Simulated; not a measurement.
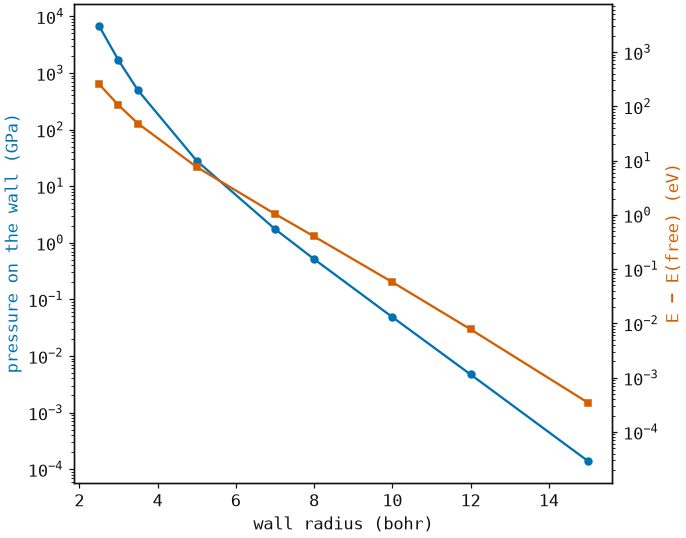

The neutral berkelium atom in the configuration [Rn] 5f9 7s2 (high spin). It is put inside a hard spherical wall of varying radius. Method: scalar-relativistic Kohn-Sham, PBE, spin-polarised, spherical densities, finite nucleus; computed with the in-house radial solver. The plot shows the pressure on the wall (left axis) and the energy above the free species (right axis).

Q: Read the pressure and the energy cost of confinement.

A: The pressure grows from 0.00014 GPa at 15 bohr through 1.7 GPa at 7 bohr to 6900 GPa at 2.5 bohr, and the energy above the free species from 0.000347 eV through 1.04 eV to 258.8 eV. The pressure is −dE/dV with V = 4πR³/3.

Time and hardware: 11 timed runs behind this needed 0.41 to 0.51 s of wall time each (median 0.46 s), on one thread (processor not recorded).
